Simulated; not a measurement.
# Which site? a vacancy of O in a frame of glassy nearly rigid 77ZrO2-23SiO2 (mol %) from 1800 K (90 atoms), part 2 of 3

Aim: make a vacancy of O at several sites of a frame of glassy nearly rigid 77ZrO2-23SiO2 (mol %) from 1800 K (90 atoms), relax each, and compare their energies.

Kohn-Sham DFT, PBE, PAW (set soft_1), plane waves.

The cell: 23 Zr, 7 Si and 60 O. The starting topology of bonds comes from the classical model. The Brillouin zone is sampled at Γ only, in a cell whose shortest periodic width is 11 Å.

So far. Step 2 (Single point at the start): The r.m.s. force at the start is 1.9 eV/Å. Step 3 (Relaxation): The relaxation converged after 13 steps, 18.1 eV below its start, with a largest force component of 0.034 eV/Å.

### 5. Vacancy of O, site O83

The site has 2 bonded neighbours (Si2) at 1.61 Å on average, by cutoffs that count no bonds between two metal atoms or like ions. The change is made in the relaxed cell and the atoms are relaxed again, with spin allowed.

The input, input.yaml:

```yaml
crystal:
  lattice:
    - [10.716, 0.0, 0.0]
    - [0.0, 10.716, 0.0]
    - [0.0, 0.0, 10.716]
  atoms:
    [... atom lines 1 to 79 left out ...]
    - { symbol: O, position: [0.70975, 0.42184, 0.28249] }
    - { symbol: O, position: [0.09798, 0.94339, 0.63933] }
    - { symbol: O, position: [0.87683, 0.77092, 0.5643] }
    - { symbol: O, position: [0.49411, 0.98939, 0.45899] }
    - { symbol: O, position: [0.3082, 0.96516, 0.98872] }
    - { symbol: O, position: [0.98344, 0.46378, 0.0307] }
    - { symbol: O, position: [0.24962, 0.10892, 0.5914] }
    [... atom lines 87 to 89 left out ...]
magnetization:
  spin_polarized: true
kpoints:
  mp_grid: { grid: [1, 1, 1] }
hamiltonian:
  xc: pbe
  pseudopotentials: { kind: paw, paw: { folder: soft_1 } }
scf:
  occupations: { method: fermi_dirac, width: 0.025 }
  lower_state_search: "off"
output:
  forces: true
  eigenvalues: true
relax:
  f_tol: 0.05
  max_steps: 90
```

Run with:

```
$ dft run input.yaml --threads 4 --pin off --max-ram 8192MiB --backend cpu --events-out ev --progress --plain --runs-dir out
```

Numbers of over 12 decimals in the logs are rounded to 6 here.

The log of the run:

```text
[...]
Crystal: 89 atoms, lattice volume = 1230.547 Å³
Basis set: ecut = 420 eV, 23871 PW (Γ), exchange–correlation on 144×144×144 points (8 copies of the dense FFT grid, shifted against one another)
Bands: 419, of which v1, the nominal top of the filled ones, is band 329 counted from 1 (328 counted from 0)
Symmetry: 1 space group operations
[...]
k-points: 1
[...]
Starting moments: Σ|m| = 1.2 μB on 2 of 89 sites
[...]
SCF iter   1: F=—  HF=-134312.576181 eV  |F-HF|=—  |Δ(HF+E_count)|=         —  Δρ=3.39e-2 (↑3.39e-2 ↓3.32e-2)  dr2=1.35e2  dr2_m=6.38e-2  M=0.001 μB ∫|m|=0.244 μB  β_m=0.30  ethr=3.10e-3  ⟨swp⟩=6.0  Hψ=2896  notcnv=0  defer=104
[...]
spin=Collinear: Resta preconditioning applied to the charge; magnetization (m = ρ↑ − ρ↓) channel mixes plain (no charge-response kernel on spin).
SCF iter   2: F=—  HF=-134297.108614 eV  |F-HF|=—  |Δ(HF+E_count)|=    1.55e1  Δρ=2.21e-2 (↑2.21e-2 ↓2.20e-2)  dr2=4.27e1  dr2_m=3.20e-2  M=0.000 μB ∫|m|=0.194 μB  β_m=0.30  ethr=3.10e-3  ⟨swp⟩=2.0  Hψ=1357  notcnv=0  defer=142
[...]
SCF iter   6: F=—  HF=-134287.316698 eV  |F-HF|=—  |Δ(HF+E_count)|=   1.10e-1  Δρ=1.17e-3 (↑1.15e-3 ↓1.17e-3)  dr2=6.24e-2  dr2_m=2.38e-3  M=0.000 μB ∫|m|=0.070 μB  β_m=0.30  ethr=7.15e-5  ⟨swp⟩=3.5  Hψ=1190  notcnv=0  defer=170
[...]
spin-set hold released at iteration 6 (site moments contracting): the magnetisation degrees of freedom join the quasi-Newton model from the next iteration; the mixer history was flushed
SCF iter   7: F=—  HF=-134287.336468 eV  |F-HF|=—  |Δ(HF+E_count)|=   1.98e-2  Δρ=8.59e-4 (↑8.36e-4 ↓8.59e-4)  dr2=3.97e-2  dr2_m=1.32e-3  M=0.000 μB ∫|m|=0.055 μB  β_m=0.65  ethr=9.48e-6  ⟨swp⟩=1.0  Hψ=753  notcnv=0  defer=170
[...]
SCF iter  12: F=-134287.386872 eV  HF=-134287.386870 eV  |F-HF|=2.49e-6  |Δ(HF+E_count)|=   2.67e-5  Δρ=1.35e-5 (↑1.35e-5 ↓1.10e-5)  dr2=8.22e-6  dr2_m=1.86e-7  M=0.000 μB ∫|m|=0.001 μB  ethr=4.35e-9  ⟨swp⟩=4.0  Hψ=2596  notcnv=0
WARN: the starting moments were not kept: the SCF closed with an absolute magnetisation of 5.5e-4 μB, where they sum to 1.2 μB in size (2 sites). That is at most 0.1 of that sum. Measured as dr2_m measures the in/out step, that magnetisation stands 2.9e-8 eV from none, [...]
SCF 1 converged in 12 iterations: F = -134287.386872 eV  dr2 = 8.22e-6
[...]
relax step   1: F+E_penalty+E_count = -134287.38687205 eV  Δ(F+E_penalty+E_count) = +0.000e0 eV  max|allowed force component| = 2.576e0 eV/Å  Δτ_max = 0.0000 Å  (12 SCF iters, dr2 threshold 6.25e-5 eV, accepted)
[... from here on, the SCF cycles and remarks between the steps are left out ...]
relax step   2: F+E_penalty+E_count = -134288.10883997 eV  Δ(F+E_penalty+E_count) = -7.220e-1 eV  max|allowed force component| = 1.506e0 eV/Å  Δτ_max = 0.1945 Å  (6 SCF iters, dr2 threshold 1.00e-4 eV, accepted)
relax step   3: F+E_penalty+E_count = -134288.43776721 eV  Δ(F+E_penalty+E_count) = -3.289e-1 eV  max|allowed force component| = 6.337e-1 eV/Å  Δτ_max = 0.1982 Å  (6 SCF iters, dr2 threshold 1.00e-4 eV, accepted)
relax step   4: F+E_penalty+E_count = -134288.51183415 eV  Δ(F+E_penalty+E_count) = -7.407e-2 eV  max|allowed force component| = 2.910e-1 eV/Å  Δτ_max = 0.0884 Å  (6 SCF iters, dr2 threshold 7.11e-5 eV, accepted)
relax step   5: F+E_penalty+E_count = -134288.54025683 eV  Δ(F+E_penalty+E_count) = -2.842e-2 eV  max|allowed force component| = 1.729e-1 eV/Å  Δτ_max = 0.0437 Å  (6 SCF iters, dr2 threshold 1.50e-5 eV, accepted)
relax step   6: F+E_penalty+E_count = -134288.55294932 eV  Δ(F+E_penalty+E_count) = -1.269e-2 eV  max|allowed force component| = 1.215e-1 eV/Å  Δτ_max = 0.0172 Å  (6 SCF iters, dr2 threshold 6.30e-6 eV, accepted)
relax step   7: F+E_penalty+E_count = -134288.56232967 eV  Δ(F+E_penalty+E_count) = -9.380e-3 eV  max|allowed force component| = 9.075e-2 eV/Å  Δτ_max = 0.0207 Å  (6 SCF iters, dr2 threshold 5.22e-6 eV, accepted)
relax step   8: F+E_penalty+E_count = -134288.57155960 eV  Δ(F+E_penalty+E_count) = -9.230e-3 eV  max|allowed force component| = 3.398e-1 eV/Å  Δτ_max = 0.2000 Å  (9 SCF iters, dr2 threshold 4.07e-6 eV, accepted)
relax step   9: F+E_penalty+E_count = -134288.61765225 eV  Δ(F+E_penalty+E_count) = -4.609e-2 eV  max|allowed force component| = 2.230e-1 eV/Å  Δτ_max = 0.2000 Å  (6 SCF iters, dr2 threshold 6.44e-5 eV, accepted)
relax step  10: F+E_penalty+E_count = -134288.64095862 eV  Δ(F+E_penalty+E_count) = -2.331e-2 eV  max|allowed force component| = 3.068e-1 eV/Å  Δτ_max = 0.1901 Å  (7 SCF iters, dr2 threshold 2.14e-5 eV, accepted)
relax step  11: F+E_penalty+E_count = -134288.63591035 eV  Δ(F+E_penalty+E_count) = +5.048e-3 eV  max|allowed force component| = 2.729e-1 eV/Å  Δτ_max = 0.2000 Å  (7 SCF iters, dr2 threshold 4.05e-5 eV, rejected (line search))
relax step  12: F+E_penalty+E_count = -134288.68746416 eV  Δ(F+E_penalty+E_count) = -4.651e-2 eV  max|allowed force component| = 1.792e-1 eV/Å  Δτ_max = 0.0986 Å  (10 SCF iters, accepted)
relax step  13: F+E_penalty+E_count = -134288.70938995 eV  Δ(F+E_penalty+E_count) = -2.193e-2 eV  max|allowed force component| = 1.277e-1 eV/Å  Δτ_max = 0.1000 Å  (7 SCF iters, dr2 threshold 1.09e-5 eV, accepted)
relax step  14: F+E_penalty+E_count = -134288.74011365 eV  Δ(F+E_penalty+E_count) = -3.072e-2 eV  max|allowed force component| = 1.279e-1 eV/Å  Δτ_max = 0.1500 Å  (7 SCF iters, dr2 threshold 5.56e-6 eV, accepted)
relax step  15: F+E_penalty+E_count = -134288.75063920 eV  Δ(F+E_penalty+E_count) = -1.053e-2 eV  max|allowed force component| = 3.960e-1 eV/Å  Δτ_max = 0.1415 Å  (7 SCF iters, dr2 threshold 8.31e-6 eV, accepted)
relax step  16: F+E_penalty+E_count = -134288.78848983 eV  Δ(F+E_penalty+E_count) = -3.785e-2 eV  max|allowed force component| = 2.611e-1 eV/Å  Δτ_max = 0.0757 Å  (5 SCF iters, dr2 threshold 1.00e-4 eV, accepted)
relax step  17: F+E_penalty+E_count = -134288.86128410 eV  Δ(F+E_penalty+E_count) = -7.279e-2 eV  max|allowed force component| = 1.565e-1 eV/Å  Δτ_max = 0.2000 Å  (7 SCF iters, dr2 threshold 2.96e-5 eV, accepted)
relax step  18: F+E_penalty+E_count = -134288.87652577 eV  Δ(F+E_penalty+E_count) = -1.524e-2 eV  max|allowed force component| = 2.398e-1 eV/Å  Δτ_max = 0.1720 Å  (7 SCF iters, dr2 threshold 8.81e-6 eV, accepted)
relax step  19: F+E_penalty+E_count = -134288.88723945 eV  Δ(F+E_penalty+E_count) = -1.071e-2 eV  max|allowed force component| = 1.506e-1 eV/Å  Δτ_max = 0.0586 Å  (6 SCF iters, dr2 threshold 2.07e-5 eV, accepted)
relax step  20: F+E_penalty+E_count = -134288.77483397 eV  Δ(F+E_penalty+E_count) = +1.124e-1 eV  max|allowed force component| = 3.793e-1 eV/Å  Δτ_max = 0.2000 Å  (8 SCF iters, dr2 threshold 8.95e-6 eV, rejected (line search))
relax step  21: F+E_penalty+E_count = -134288.88681758 eV  Δ(F+E_penalty+E_count) = +4.219e-4 eV  max|allowed force component| = 1.540e-1 eV/Å  Δτ_max = 0.0750 Å  (10 SCF iters, rejected (line search))
relax step  22: F+E_penalty+E_count = -134288.89591219 eV  Δ(F+E_penalty+E_count) = -8.673e-3 eV  max|allowed force component| = 2.981e-2 eV/Å  Δτ_max = 0.0375 Å  (9 SCF iters, accepted)
SCF converged after 9 iterations
Magnetization: 0.0000 μB (329.0000 up, 329.0000 down)
Absolute magnetization: 0.0000 μB (∫|ρ↑−ρ↓|, with the PAW one-centre terms)
[...]
Per-site moments (μB) at R_I (Å): [(-1.8314330105280631e-9, 0.821769), (-1.981769341431662e-9, 0.805290), (2.412437957502378e-9, 0.805669), (5.265414943518058e-10, 0.867269), (9.776913056365464e-10, 0.830175), [...]
Free energy (F): -134288.895912 eV
[...]
Internal energy: -134288.895912 eV  (E = F + TS)
E sigma→0 (E₀):  -134288.895912 eV
Fermi energy:    8.551567 eV
[...]
--- Forces (eV/Å), atoms counted from 1 ---
  atom   1  Zr    -0.00745805     0.00404061    -0.00212767
  atom   2  Zr    -0.00068754     0.00589062    -0.00309139
  atom   3  Zr     0.01028386    -0.01992406     0.00083529
  atom   4  Zr     0.01288174     0.00917159    -0.00278708
  atom   5  Zr    -0.00588450    -0.00112480    -0.00952928
  atom   6  Zr    -0.00109635    -0.00461354    -0.00663154
  atom   7  Zr     0.00084618     0.00191224     0.00507328
  atom   8  Zr    -0.00093271    -0.00680345     0.01226682
  atom   9  Zr     0.00551390     0.00484034    -0.00363344
  atom  10  Zr    -0.00010003     0.00132401     0.00282520
  atom  11  Zr     0.00380218     0.00405850     0.00305676
  atom  12  Zr    -0.00113512    -0.01426493     0.00050630
  atom  13  Zr     0.00644959    -0.00058855     0.00526017
  atom  14  Zr    -0.00465926     0.01506388    -0.00131090
[...]
atom  88  O     -0.00284351    -0.00263656     0.00150933
  atom  89  O      0.01049095    -0.01274054    -0.00932520
  max |Σ_I F_I| component: 7.08e-5 eV/Å
--- Band table (eV) ---
[...]
--- Relaxed structure (22 steps of the walk, 19 accepted, 0 SCFs on fresh bases) ---
  F+E_penalty+E_count = -134288.89591219 eV   max|allowed force component| = 2.981e-2 eV/Å
  atoms:
    - { symbol: Zr, position: [0.169087, 0.813251, 0.302213] }
    - { symbol: Zr, position: [0.997573, 0.336812, 0.429663] }
    - { symbol: Zr, position: [0.327320, 0.652128, 0.606920] }
    - { symbol: Zr, position: [0.473415, 0.806412, 0.387732] }
[...]
- { symbol: O, position: [0.135045, 0.128324, 0.873960] }
```

Wall time 6 min (4 threads of Intel Xeon Platinum 8375C at 2.90GHz (Ice Lake), shared host); peak memory 2.9 GiB.

The program notes that starting moments were not kept.

The relaxation converged after 22 steps, 1.51 eV below its start, with a largest force component of 0.030 eV/Å.

The surroundings of the place of the removed atom, after relaxation: 11 atoms, nearest first, with positions taken from that point. Atoms keep their numbers of the cell before the removal, where the removed atom was number 83.

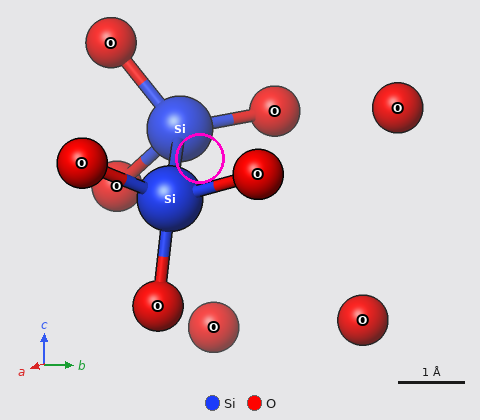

The atoms of the table, within 3.5 Å (arrows a, b, c point along x, y, z); some may hide others. A ring marks the centre wherever it is empty.

```tsv
atom	x	y	z	distance (Å)	bonds
Si24	-0.86	-0.63	0.34	1.12	4
Si28	1.37	0.00	-0.47	1.45	4
O59	-2.03	0.48	0.53	2.15	2
O60	1.73	1.55	0.00	2.32	3
O41	-0.68	-1.68	1.64	2.44	3
O44	-1.56	-1.89	-0.65	2.54	3
O80	1.44	-0.16	-2.10	2.55	2
O74	2.59	-0.97	0.17	2.77	3
O39	-0.83	2.88	0.80	3.10	3
O65	-2.00	-0.49	-2.80	3.47	2
O70	-0.52	2.43	-2.42	3.47	3
```

The column of bonds counts only the pairs O-Zr within 3.02 Å, O-Si within 2.12 Å, Si-Si within 2.51 Å; other neighbours, such as metal atoms beside each other in a compound, aren't counted, and periodic images can show an atom twice.

The largest move is 0.81 Å, by O46.

### 6. Vacancy of O, site O58

The site has 4 bonded neighbours (Zr4) at 2.27 Å on average. 

Input and log are left out; they have the form of those shown for this kind of step.

It took 2.5 min on 4 threads of Intel Xeon Platinum 8375C at 2.90GHz (Ice Lake), shared host; peak memory 2.9 GiB.

The relaxation converged after 8 steps, 0.168 eV below its start, with a largest force component of 0.048 eV/Å.

The surroundings of the place of the removed atom, after relaxation: 10 atoms, nearest first, with positions taken from that point. Atoms keep their numbers of the cell before the removal, where the removed atom was number 58.

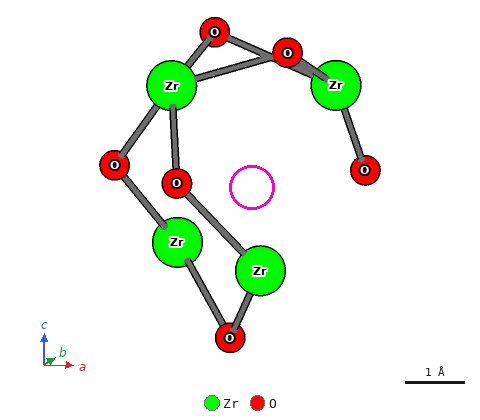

The atoms of the table, within 2.9 Å (arrows a, b, c point along x, y, z); some may hide others. A ring marks the centre wherever it is empty.

```tsv
atom	x	y	z	distance (Å)	bonds
Zr20	0.61	-1.61	-1.15	2.07	6
Zr23	1.20	1.04	1.67	2.30	5
Zr13	-1.65	1.08	-1.23	2.32	5
O37	-2.39	-0.27	0.32	2.42	3
Zr4	-1.13	-1.08	1.91	2.47	6
O75	1.39	2.21	-0.01	2.61	2
O70	-0.63	-2.50	0.47	2.62	3
O38	-0.32	-0.27	-2.60	2.63	4
O84	-0.94	0.94	2.51	2.84	3
O43	0.90	-0.92	2.56	2.86	4
```

The column of bonds counts only the pairs O-Zr within 2.82 Å, O-Si within 2.08 Å; other neighbours, such as metal atoms beside each other in a compound, aren't counted, and periodic images can show an atom twice.

The largest move is 0.12 Å, by O75.

### 7. Vacancy of O, site O87

The site has 3 bonded neighbours (Zr2Si) at 2.11 Å on average. 

Input and log are left out; they have the form of those shown for this kind of step.

Run time: 3.1 min. Hardware: 4 threads of Intel Xeon Platinum 8375C at 2.90GHz (Ice Lake), shared host; peak memory 2.9 GiB; 12 min of CPU time.

The relaxation converged after 10 steps, 0.801 eV below its start, with a largest force component of 0.027 eV/Å.

### 8. Vacancy of O, site O44

The site has 3 bonded neighbours (ZrSi2) at 1.90 Å on average. 

Input and log are left out; they have the form of those shown for this kind of step.

Run time: 10 min. Hardware: 4 threads of Intel Xeon Platinum 8375C at 2.90GHz (Ice Lake), shared host; peak memory 2.9 GiB.

The relaxation converged after 38 steps, 1.71 eV below its start, with a largest force component of 0.033 eV/Å.

The surroundings of the place of the removed atom, after relaxation: 11 atoms, nearest first, with positions taken from that point. Atoms keep their numbers of the cell before the removal, where the removed atom was number 44.

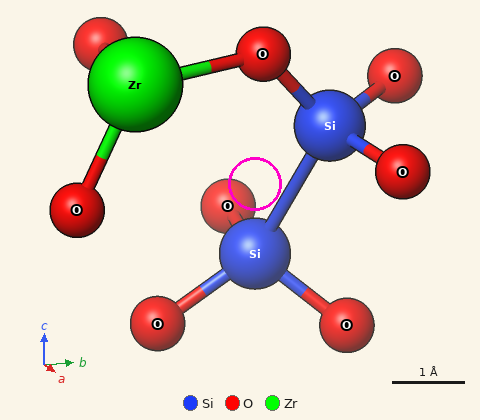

The atoms of the table, within 3.1 Å (arrows a, b, c point along x, y, z); some may hide others. A ring marks the centre wherever it is empty.

```tsv
atom	x	y	z	distance (Å)	bonds
Si29	-0.65	0.19	-1.16	1.34	4
Si24	0.40	0.98	0.86	1.36	4
O41	0.80	-0.11	2.04	2.20	3
O67	-2.34	0.28	-0.85	2.51	3
O83	1.86	1.62	0.47	2.51	2
O42	-0.73	-1.21	-2.10	2.53	3
O65	-0.11	1.38	-2.15	2.56	2
O59	-0.59	2.22	1.29	2.63	2
O87	-1.65	-1.78	1.76	3.00	2
O84	1.04	-2.90	0.02	3.09	3
Zr14	1.36	-2.15	1.86	3.15	6
```

The column of bonds counts only the pairs O-Zr within 2.83 Å, O-Si within 2.08 Å, Si-Si within 2.51 Å; other neighbours, such as metal atoms beside each other in a compound, aren't counted, and periodic images can show an atom twice.

The largest move is 1.21 Å, by Zr14.

(Continued in part 3 of 3.)

[Logs are printed without paths, hosts, clocks, repeated set-up lines and the standing remarks that a program may print on its own settings, such as how far it seeks lower states.]

[Hosts, paths, dates, database ids (printed as entryN), source tags and the programs' standing remarks are cut or masked in the printed files.]
